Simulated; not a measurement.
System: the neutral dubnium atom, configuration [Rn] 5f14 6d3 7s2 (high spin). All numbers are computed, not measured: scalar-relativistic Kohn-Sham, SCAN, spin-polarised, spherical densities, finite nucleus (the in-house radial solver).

Wanted: the number of electrons inside radius r (solid) and the radial density 4πr²ρ (dashed).

The count levels off at 105 electrons. Half of them lie within 0.323 bohr, 90 % within 1.31 bohr and 99 % within 3.57 bohr. The radial density has minima at 0.0138, 0.0613, 0.171 and 0.468 bohr, where the count stands at 1.8, 10.6, 30.3 and 63.2; these part the shells that the density resolves.

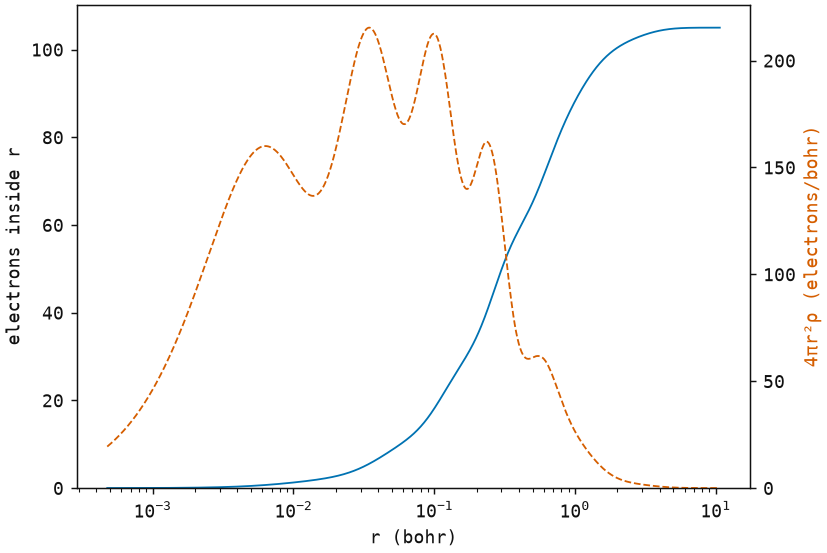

Run time: the run behind this took 1.4 s on one thread (processor not recorded).
